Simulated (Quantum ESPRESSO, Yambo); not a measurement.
# A GW chain in Yambo: HfS2 (1T monolayer), part 2 of 3

How does a plane-wave GW calculation on HfS2 (1T monolayer) run from the first input to the gap?

Quantum ESPRESSO 7.5 and Yambo 5.3.0; PBE and many-body steps on it, plane waves. Known limits of the many-body steps: not at the basis limit; no spin-orbit coupling.

So far. Step 3 (Ground state): The gap is indirect, with the least direct gap 0.74 eV higher.

### Step 4. Bands along the symmetry lines

Level of this step: DFT, PBE, plane waves, norm-conserving pseudopotentials (Quantum ESPRESSO).

Levels along a band path, at the cheap level, show where the edges lie and whether the meshes to come will hold them.

Contents of pw.in:

```
&control
  calculation = 'bands'
  prefix = 'x'
  outdir = 'o'
  pseudo_dir = 'pseudo'
/
&system
  ibrav = 0
  nat = 3
  ntyp = 2
  ecutwfc = 50.0
  nbnd = 18
  force_symmorphic = .true.
/
&electrons
  conv_thr = 1e-9
  electron_maxstep = 80
  diago_full_acc = .true.
  diago_thr_init = 5e-6
/
ATOMIC_SPECIES
  Hf 178.49 Hf.upf
  S 32.06 S.upf
CELL_PARAMETERS angstrom
  3.6538056878 0.0000000000 0.0000000000
  -1.8269028439 3.1642885461 0.0000000000
  0.0000000000 0.0000000000 16.0000000000
ATOMIC_POSITIONS crystal
  Hf 0.0000000000 0.0000000000 0.5000000000
  S 0.3333333333 0.6666666667 0.5901837050
  S 0.6666666667 0.3333333333 0.4098162950
K_POINTS crystal
  25
  0.00000000 0.00000000 0.00000000 1
  0.06250000 0.00000000 0.00000000 1
  0.12500000 0.00000000 0.00000000 1
  0.18750000 0.00000000 0.00000000 1
  0.25000000 0.00000000 0.00000000 1
  0.31250000 0.00000000 0.00000000 1
  0.37500000 0.00000000 0.00000000 1
  0.43750000 0.00000000 0.00000000 1
  0.50000000 0.00000000 0.00000000 1
  0.47916667 0.04166667 0.00000000 1
  0.45833333 0.08333333 0.00000000 1
  0.43750000 0.12500000 0.00000000 1
  0.41666666 0.16666666 0.00000000 1
  0.39583333 0.20833333 0.00000000 1
  0.37500000 0.25000000 0.00000000 1
  0.35416666 0.29166666 0.00000000 1
  0.33333333 0.33333333 0.00000000 1
  0.29166666 0.29166666 0.00000000 1
  0.25000000 0.25000000 0.00000000 1
  0.20833333 0.20833333 0.00000000 1
  0.16666666 0.16666666 0.00000000 1
  0.12500000 0.12500000 0.00000000 1
  0.08333333 0.08333333 0.00000000 1
  0.04166667 0.04166667 0.00000000 1
  0.00000000 0.00000000 0.00000000 1
```

Launch:

```bash
$ OMP_NUM_THREADS=1 mpirun -n 16 pw.x -nk 16 -in pw.in > pw.out
```

What it wrote:

```text
[banner, memory and clock lines left out]
Program PWSCF v.7.5 starts

     Atomic positions and unit cell read from directory:
     o/x.save/

     Message from routine setup:
     using ibrav=0 with symmetry is DISCOURAGED, use correct ibrav instead

     G-vector sticks info

     bravais-lattice index     =            0
     lattice parameter (alat)  =       6.9047  a.u.
     unit-cell volume          =    1248.3550 (a.u.)^3
     number of atoms/cell      =            3
     number of atomic types    =            2
     number of electrons       =        24.00
     number of Kohn-Sham states=           18
     kinetic-energy cutoff     =      50.0000  Ry
     charge density cutoff     =     200.0000  Ry
     Exchange-correlation= PBE
                           (   1   4   3   4   0   0   0)

     celldm(1)=   6.904692  celldm(2)=   0.000000  celldm(3)=   0.000000
     celldm(4)=   0.000000  celldm(5)=   0.000000  celldm(6)=   0.000000

     crystal axes: (cart. coord. in units of alat)
               a(1) = (   1.000000   0.000000   0.000000 )
               a(2) = (  -0.500000   0.866025   0.000000 )
               a(3) = (   0.000000   0.000000   4.378996 )

     reciprocal axes: (cart. coord. in units 2 pi/alat)
               b(1) = (  1.000000  0.577350 -0.000000 )
               b(2) = (  0.000000  1.154701  0.000000 )
               b(3) = (  0.000000 -0.000000  0.228363 )
     Pseudo is Norm-conserving + core correction, Zval = 12.0
     Generated using ONCVPSP code by D. R. Hamann
     Using radial grid of 1656 points,  8 beta functions with:
     Pseudo is Norm-conserving + core correction, Zval =  6.0
     Generated using ONCVPSP code by D. R. Hamann
     Using radial grid of 1146 points,  6 beta functions with:
     Hf               12.00   178.49000     Hf( 1.00)
     S                 6.00    32.06000     S ( 1.00)

     12 Sym. Ops., with inversion, found

   Cartesian axes

     site n.     atom                  positions (alat units)
         1        Hf     tau(   1) = (   0.0000000   0.0000000   2.1894979  )
         2        S      tau(   2) = (  -0.0000000   0.5773503   2.5844120  )
         3        S      tau(   3) = (   0.5000000   0.2886751   1.7945839  )

     number of k points=    25
                       cart. coord. in units 2pi/alat
        k(    1) = (   0.0000000   0.0000000   0.0000000), wk =   0.0800000
        k(    2) = (   0.0625000   0.0360844   0.0000000), wk =   0.0800000
        k(    3) = (   0.1250000   0.0721688   0.0000000), wk =   0.0800000
[...]
[... 13 further rows ...]
        k(   24) = (   0.0416667   0.0721688   0.0000000), wk =   0.0800000
        k(   25) = (   0.0000000   0.0000000   0.0000000), wk =   0.0800000

     Dense  grid:    59669 G-vectors     FFT dimensions: (  32,  32, 144)

     The potential is recalculated from file :
     o/x.save/charge-density

     Starting wfcs are   18 randomized atomic wfcs

     Band Structure Calculation

     End of band structure calculation

          k = 0.0000 0.0000 0.0000 (  7467 PWs)   bands (ev):

   -63.5103 -32.1373 -32.0342 -32.0342 -14.2600 -12.8743  -5.4754  -4.0997
    -4.0997  -2.3279  -1.5117  -1.5117   0.5913   0.5913   1.3455   3.8129
     4.2238   4.2238

          k = 0.0625 0.0361 0.0000 (  7473 PWs)   bands (ev):

   -63.5101 -32.1361 -32.0411 -32.0357 -14.2157 -12.8779  -5.4267  -4.1993
[...]
3.9664   4.1956

          k = 0.1250 0.0722 0.0000 (  7483 PWs)   bands (ev):

[...]
4.1433   4.3065

[...]
k = 0.0417 0.0722 0.0000 (  7471 PWs)   bands (ev):

[...]
3.9696   4.1952

          k = 0.0000 0.0000 0.0000 (  7467 PWs)   bands (ev):

   -63.5103 -32.1373 -32.0342 -32.0342 -14.2600 -12.8743  -5.4754  -4.0997
    -4.0997  -2.3279  -1.5117  -1.5117   0.5913   0.5913   1.3455   3.8129
     4.2238   4.2238

     XML data file, pseudopotentials, collected wavefunctions
```

Run time: 4.4 s. Hardware: 16 MPI ranks of Intel Xeon 6975P-C (Granite Rapids), shared host; peak memory 1.3 GiB.

Numbers from this step:

```yaml
gap: 1.346 eV
k_of_the_valence_top: 0, 0, 0
k_of_the_conduction_bottom: 0.5, 0, 0
least_direct_gap: 2.103 eV
```

The gap is 1.346 eV, −0.019 eV from the run before at this level.

Electronic bands along the path, in eV, zero at the top of the highest filled band:

```tsv
point	band 9	band 10	band 11	band 12	band 13	band 14	band 15	band 16
Γ	-2.59	-0.82	0.00	0.00	2.10	2.10	2.86	5.32
M	-2.36	-2.20	-1.23	-1.05	1.35	4.11	4.15	6.25
K	-3.35	-1.79	-1.79	-1.72	2.81	3.66	3.66	5.93
Γ	-2.59	-0.82	0.00	0.00	2.10	2.10	2.86	5.32
```

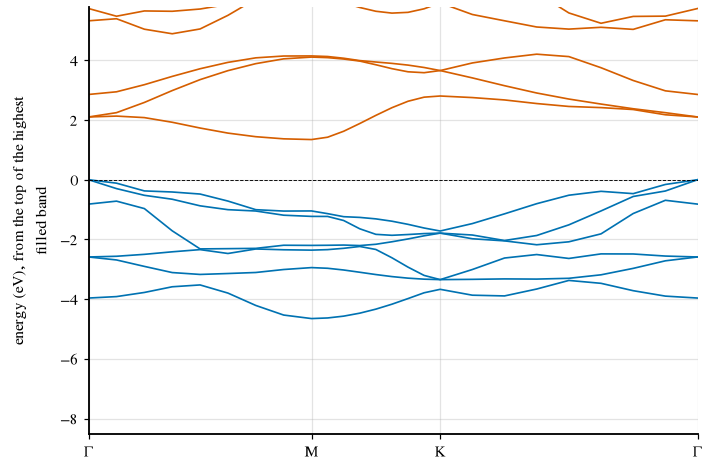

Electronic bands along the path; lines of filled and empty bands in two colours.

### Step 5. Empty states on the mesh, 6×6×1 mesh, 138 bands

The sums over transitions need many empty states on a uniform mesh; this step solves for them.

Contents of pw.in:

```
&control
  calculation = 'nscf'
  prefix = 'x'
  outdir = 'o'
  pseudo_dir = 'pseudo'
/
&system
  ibrav = 0
  nat = 3
  ntyp = 2
  ecutwfc = 50.0
  nbnd = 138
  force_symmorphic = .true.
/
&electrons
  conv_thr = 1e-9
  electron_maxstep = 80
  diago_full_acc = .true.
  diago_thr_init = 5e-6
/
ATOMIC_SPECIES
  Hf 178.49 Hf.upf
  S 32.06 S.upf
CELL_PARAMETERS angstrom
  3.6538056878 0.0000000000 0.0000000000
  -1.8269028439 3.1642885461 0.0000000000
  0.0000000000 0.0000000000 16.0000000000
ATOMIC_POSITIONS crystal
  Hf 0.0000000000 0.0000000000 0.5000000000
  S 0.3333333333 0.6666666667 0.5901837050
  S 0.6666666667 0.3333333333 0.4098162950
K_POINTS automatic
  6 6 1 0 0 0
```

Launch:

```bash
$ OMP_NUM_THREADS=1 mpirun -n 16 pw.x -nk 4 -in pw.in > pw.out
```

What it wrote:

```text
[banner, memory and clock lines left out]
Program PWSCF v.7.5 starts

     Atomic positions and unit cell read from directory:
     o/x.save/

     Message from routine setup:
     using ibrav=0 with symmetry is DISCOURAGED, use correct ibrav instead

     bravais-lattice index     =            0
     lattice parameter (alat)  =       6.9047  a.u.
     unit-cell volume          =    1248.3550 (a.u.)^3
     number of atoms/cell      =            3
     number of atomic types    =            2
     number of electrons       =        24.00
     number of Kohn-Sham states=          138
     kinetic-energy cutoff     =      50.0000  Ry
     charge density cutoff     =     200.0000  Ry
     Exchange-correlation= PBE
                           (   1   4   3   4   0   0   0)

     celldm(1)=   6.904692  celldm(2)=   0.000000  celldm(3)=   0.000000
     celldm(4)=   0.000000  celldm(5)=   0.000000  celldm(6)=   0.000000

     crystal axes: (cart. coord. in units of alat)
               a(1) = (   1.000000   0.000000   0.000000 )
               a(2) = (  -0.500000   0.866025   0.000000 )
               a(3) = (   0.000000   0.000000   4.378996 )

     reciprocal axes: (cart. coord. in units 2 pi/alat)
               b(1) = (  1.000000  0.577350 -0.000000 )
               b(2) = (  0.000000  1.154701  0.000000 )
               b(3) = (  0.000000 -0.000000  0.228363 )
     Pseudo is Norm-conserving + core correction, Zval = 12.0
     Generated using ONCVPSP code by D. R. Hamann
     Using radial grid of 1656 points,  8 beta functions with:
     Pseudo is Norm-conserving + core correction, Zval =  6.0
     Generated using ONCVPSP code by D. R. Hamann
     Using radial grid of 1146 points,  6 beta functions with:
     Hf               12.00   178.49000     Hf( 1.00)
     S                 6.00    32.06000     S ( 1.00)

     12 Sym. Ops., with inversion, found

   Cartesian axes

     site n.     atom                  positions (alat units)
         1        Hf     tau(   1) = (   0.0000000   0.0000000   2.1894979  )
         2        S      tau(   2) = (  -0.0000000   0.5773503   2.5844120  )
         3        S      tau(   3) = (   0.5000000   0.2886751   1.7945839  )

     number of k points=     7
                       cart. coord. in units 2pi/alat
        k(    1) = (   0.0000000   0.0000000   0.0000000), wk =   0.0555556
        k(    2) = (   0.0000000   0.1924501   0.0000000), wk =   0.3333333
        k(    3) = (   0.0000000   0.3849002   0.0000000), wk =   0.3333333
        k(    4) = (   0.0000000  -0.5773503   0.0000000), wk =   0.1666667
        k(    5) = (   0.1666667   0.2886751   0.0000000), wk =   0.3333333
        k(    6) = (   0.1666667   0.4811252   0.0000000), wk =   0.6666667
        k(    7) = (   0.3333333   0.5773503   0.0000000), wk =   0.1111111

     Dense  grid:    59669 G-vectors     FFT dimensions: (  32,  32, 144)

     The potential is recalculated from file :
     o/x.save/charge-density

     Starting wfcs are   18 randomized atomic wfcs +  120 random wfcs

     Band Structure Calculation

     End of band structure calculation

          k = 0.0000 0.0000 0.0000 (  7467 PWs)   bands (ev):

   -63.5103 -32.1374 -32.0342 -32.0342 -14.2600 -12.8743  -5.4754  -4.0997
    -4.0997  -2.3279  -1.5117  -1.5117   0.5913   0.5913   1.3455   3.8129
     4.2238   4.2238   4.5512   4.7977   5.1603   6.8160   7.5685   8.2182
[...]
[... 6 further rows ...]
[...]
45.9691  46.1195

          k = 0.0000 0.1925 0.0000 (  7451 PWs)   bands (ev):

[...]
[... 6 further rows ...]
[...]
44.3411  44.4961

          k = 0.0000 0.3849 0.0000 (  7434 PWs)   bands (ev):

[...]
26.7692  27.4649  27.5388  27.6686  27.8747  28.4083  28.8362  29.0890
     [... 6 further rows ...]
    41.1121  41.2986  41.3488  41.5404  42.4613  42.5126  42.7632  42.7730
    43.4804  43.5617

          k = 0.0000-0.5774 0.0000 (  7462 PWs)   bands (ev):

     [... further k-points ...]

     highest occupied, lowest unoccupied level (ev):    -1.5117   -0.1655

     XML data file, pseudopotentials, collected wavefunctions
```

Run time: 6.8 s. Hardware: 16 MPI ranks; peak memory 1.2 GiB.

This step gave:

```yaml
gap: 1.346 eV
k_of_the_valence_top: 0, 0, 0
k_of_the_conduction_bottom: 0, -0.5, 0
least_direct_gap: 2.103 eV
k_points_computed: 7
lowest_point_of_the_top_converged_band_above_the_valence_top: 43.94 eV
```

On this mesh the gap is 1.346 eV.

### Step 6. Conversion and set-up

This step: Yambo 5.3.0; conversion and set-up on PBE, plane waves, norm-conserving pseudopotentials.

The states are converted to the many-body program's format and the q mesh is built.

Launch:

```bash
$ (cd o/x.save; p2y > p2y.log; mv SAVE ../..); yambo > setup.log
```

What it wrote:

```text
 Yambo, version 5.3.0

 [02] CORE Variables Setup
 =========================

  [02.01] Unit cells
  ==================

  Cell kind             :  HCP
  Atoms in the cell     :  Hf  S
  number of Hf atoms    :  1
  number of S  atoms    :  2

  List of atomic masses
  Mass of Hf    :  178.4900
  Mass of S     :  32.06000

  List of atomic coordinates    : [cc]
  Hf1       :   0.00000   0.00000  15.11781  order 1
  S1       : -0.34523E-09   3.9864       17.845      order 2
  S2       :   3.45235   1.99321  12.39105  order 3

  Alat factors          :   6.90469   5.97964  30.23562 [a.u.]
  Direct lattice volume :   1248.36    [a.u.]
  Direct lattice vectors:  A[ 1 ]  A[ 2 ]  A[ 3 ]
   A[ 1 ]:  1.000000  0.000000  0.000000  [iru]
   6.904692  0.000000  0.000000  [cc]
   A[ 2 ]: -0.500000  1.000000  0.000000  [iru]
  -3.452346  5.979639  0.000000  [cc]
   A[ 3 ]:  0.000000  0.000000  1.000000  [iru]
    0.00000   0.00000  30.23562  [cc]

  Recip. lattice volume :  0.198702 [a.u.]
  Recip. lattice vectors:  B[ 1 ]  B[ 2 ]  B[ 3 ]
   B[ 1 ]:  1.000000  0.500000  0.000000  [iku]
   0.909988  0.525382 -0.000000  [cc]
   B[ 2 ]:  0.000000  1.000000  0.000000  [iku]
   0.000000  1.050763  0.000000  [cc]
   B[ 3 ]:  0.000000  0.000000  1.000000  [iku]
   0.000000 -0.000000  0.207807  [cc]

  [02.02] Symmetries
  ==================

  Inversion symmetry    : yes
  Spatial inversion     : yes
  Inversion index       :   7
  K-space Time-reversal : no
  Magnetic symmetries   : no
  Group table correct   : yes
  Symmetries units      :  [cc]

   [S  1]:   1.0000       0.0000       0.0000     -0.47266E-16   1.0000       0.0000       0.0000       0.0000       1.0000
   [S  2]:   1.0000       0.0000       0.0000     -0.19580E-15  -1.0000       0.0000       0.0000       0.0000      -1.0000
   [S  3]: -0.500000  0.866025  0.000000 -0.866025 -0.500000  0.000000  0.000000  0.000000  1.000000
[...]
[S 11]:  0.500000  0.866025  0.000000  0.866025 -0.500000  0.000000  0.000000  0.000000  1.000000
   [S 12]:  0.500000 -0.866025  0.000000 -0.866025 -0.500000  0.000000  0.000000  0.000000  1.000000

  [02.03] Reciprocal space
  ========================

  nG shells         :  2923
  nG charge         :   59669
  nG WFs            :   9453
  nC WFs            :   7500
  G-vecs. in first 80 shells:  [ Number ]
     1    3    5    7    9   11   17   29   41
    53   55   67   69   81   93   95  107  113
   125  137  139  151  163  175  177  189  195
[...]
787   799   801   825   837   849   861   885
  ...
  Shell energy in first 80 shells:  [ mHa ]
[...]
4232.02      4268.78      4367.40      4404.16      4641.67      4765.40      4784.08      4820.83      4858.19
    4922.37      4968.47      4990.06      5054.83      5162.79      5246.25      5305.20      5313.94      5317.45
[...]
K/Q-points units:
  rlu = crystal or reduced units; cc = cartesian coordinates; iku = interal k-units

  K [1]          [rlu]:  0.000000  0.000000  0.000000
         WF components:   7467
  K [2]          [rlu]:  0.000000  0.166667  0.000000
         WF components:   7451
  K [3]          [rlu]:  0.000000  0.333333  0.000000
         WF components:   7434
  K [4]          [rlu]:  0.000000 -0.500000  0.000000
         WF components:   7462
  K [5]          [rlu]:  0.166667  0.166667  0.000000
         WF components:   7440
  K [6]          [rlu]:  0.166667  0.333333  0.000000
         WF components:   7462
  K [7]          [rlu]:  0.333333  0.333333  0.000000
         WF components:   7500

  [02.05] Energies & Occupations
  ==============================

  [X] === General ===
  [X] Electronic Temperature                        :  0.000000  0.000000 [eV K]
  [X] Bosonic    Temperature                        :  0.000000  0.000000 [eV K]
  [X] Finite Temperature mode                       : no
  [X] El. density                                   :  0.12974E+24 [cm-3]
  [X] Fermi Level                                   : -1.511727 [eV]

  [X] === Gaps and Widths ===
  [X] Conduction Band Min                           :  1.346225 [eV]
  [X] Valence Band Max                              :  0.000000 [eV]
  [X] Filled Bands                                  :  12
  [X] Empty Bands                                   :   13  138
  [X] Direct Gap                                    :  2.102993 [eV]
  [X] Direct Gap localized at k                     :  1
  [X] Indirect Gap                                  :  1.346225 [eV]
  [X] Indirect Gap between kpts                     :   1   4
  [X] Last valence band width                       :  1.718064 [eV]
  [X] 1st conduction band width                     :  1.458945 [eV]

  E @ K [1]:  [eV]
  -61.99854 -30.62562 -30.52244 -30.52244 -12.74824 -11.36253  -3.96367  -2.58795
[...]
occ @ K [1]
[...]
E @ K [2]:  [eV]
[...]
occ @ K [2]
[...]
E @ K [3]:  [eV]
[...]
occ @ K [3]
[...]
E @ K [4]:  [eV]
[...]
occ @ K [4]
[...]
E @ K [5]:  [eV]
[...]
occ @ K [5]
[...]
E @ K [6]:  [eV]
[...]
occ @ K [6]
[...]
E @ K [7]:  [eV]
[...]
occ @ K [7]
[...]
2.000000  2.000000  2.000000  2.000000  0.000000  0.000000  0.000000  0.000000
   0.000000  0.000000  0.000000  0.000000  0.000000  0.000000  0.000000  0.000000

 [03] Transferred momenta grid and indexing
 ==========================================

 IBZ Q-points                                      :   7
 BZ  Q-points                                      :   36

 K/Q-points units:
 rlu = crystal or reduced units; cc = cartesian coordinates; iku = interal k-units

 Q [1]          [rlu]:  0.000000  0.000000  0.000000
 Q [2]          [rlu]: -0.90963E-17  0.16667       0.0000
 Q [3]          [rlu]: -0.18193E-16  0.33333       0.0000
 Q [4]          [rlu]:  0.27289E-16 -0.50000       0.0000
 Q [5]          [rlu]:  0.166667  0.166667  0.000000
 Q [6]          [rlu]:  0.166667  0.333333  0.000000
 Q [7]          [rlu]:  0.333333  0.333333  0.000000

  [03.01] X indexes
  =================

   [03.01.01] Sigma indexes
   ========================

 [06] Game Over & Game summary
```

(Continued in part 3 of 3.)

[Paths, hosts, dates, memory and timing lines, banners, echoed tables and standing remarks are left out of the program output.]

[Logs are printed without paths, hosts, clocks, repeated set-up lines and the standing remarks that a program may print on its own settings, such as how far it seeks lower states.]

[Runs of the session that timed out or met a known fault of the program may be left out.]

[Hosts, paths, dates, database ids (printed as entryN), source tags and the programs' standing remarks are cut or masked in the printed files.]
